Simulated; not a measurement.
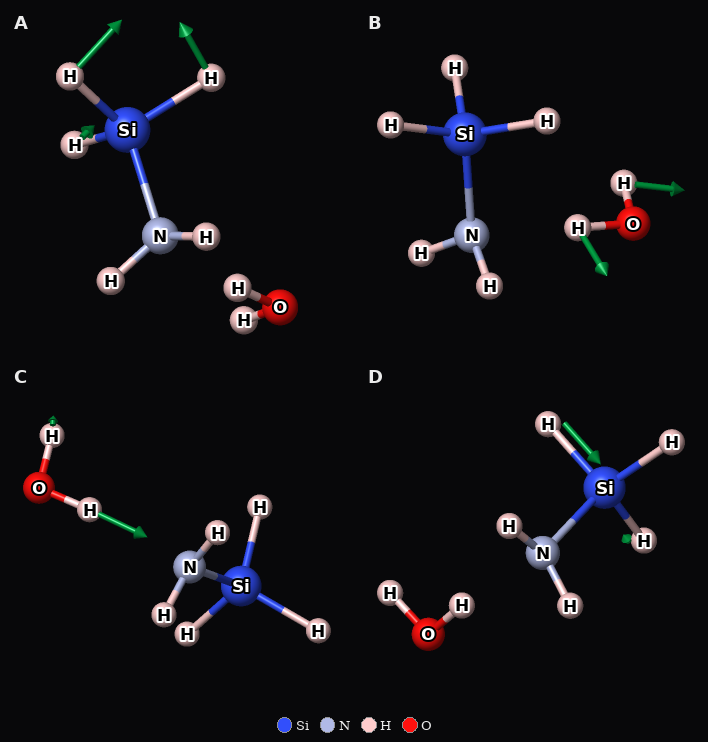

4 normal modes of one molecule or complex, as arrows. Harmonic vibrations computed with RKS PBE0-D4/def2-TZVP at a stationary point of the same level.

### Match the panels to the wavenumbers 968 cm⁻¹, 1651 cm⁻¹, 2236 cm⁻¹, 3637 cm⁻¹.

A: 968 cm⁻¹, H–Si–H bending
B: 1651 cm⁻¹, H–O–H bending
C: 3637 cm⁻¹, O–H stretching
D: 2236 cm⁻¹, Si–H stretching

Timing: the PBE0-D4/def2-TZVP vibrational analysis behind this (10 atoms in its input) took 77 s of wall time on 2 threads of Arm Neoverse V2. The host was shared, so the time is rough. The program was a development build.
